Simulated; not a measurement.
```xyz
9

Cl    3.0105   -0.3786   -2.0586
C     0.3936   -0.0394   -0.3040
C    -0.0128   -0.2698    0.9439
H    -1.6904    0.5154    0.1127
F    -2.5806    0.8281    0.0299
H     0.3264   -0.7822   -1.0893
H     0.8678    0.8866   -0.6049
H    -0.4321   -1.2272    1.2391
H     0.1175    0.4671    1.7310
```

The product side of a reaction path; geometry: PBE0-D4/def2-TZVPD.

These are results of RKS PBE0-D4/def2-TZVPPD, not measurements.

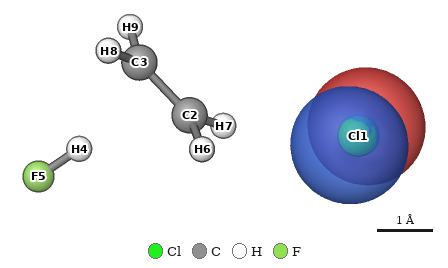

Cl···C2H4···HF (charge −1). The HOMO−1 at ±0.15 Å⁻³ᐟ² (blue and red are the two phases), seen at a tilt.

What is the character of this orbital?

By Hirshfeld shares it lies mainly on Cl1 (about 100 %); largely a lone pair of Cl1. Its energy is −1.62 eV.

Timing: the PBE0-D4/def2-TZVPPD run behind this (9 atoms in its input) took 1.8 s (wall time) on 4 threads of virtual AMD Turin. The host was shared with other jobs. The program was a development build.
